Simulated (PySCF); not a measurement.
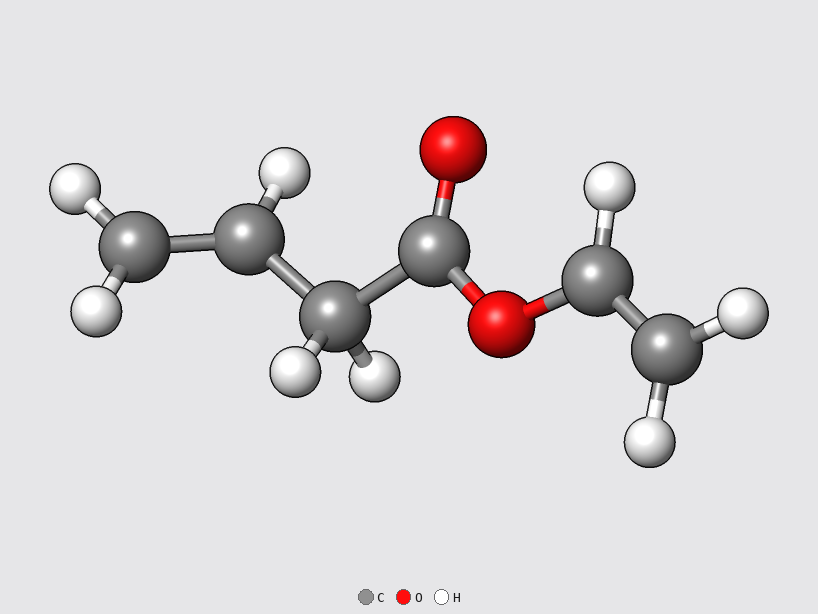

Source: calculation with PySCF.

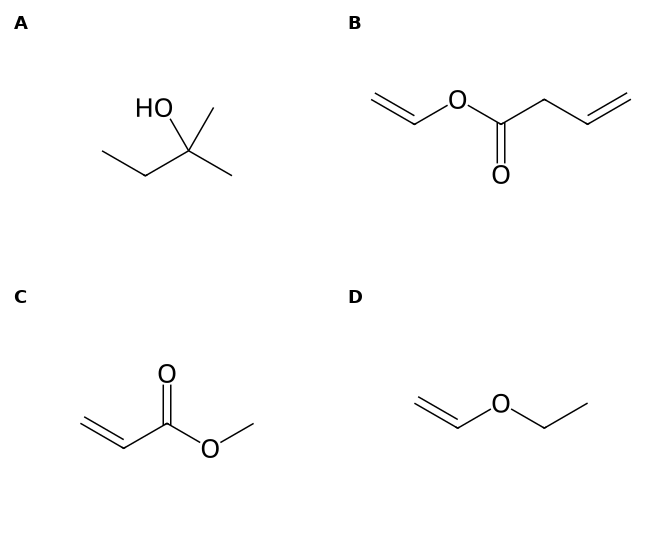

### The first picture shows one of the molecules drawn in the second. Which?

B, `C=CCC(=O)OC=C`.

Run times: 4 timed runs behind this (inputs of 12 to 18 atoms) took 42 s to 2.6 min of wall time each, on one thread of Arm Neoverse N1. The hosts were shared, so the times are rough.
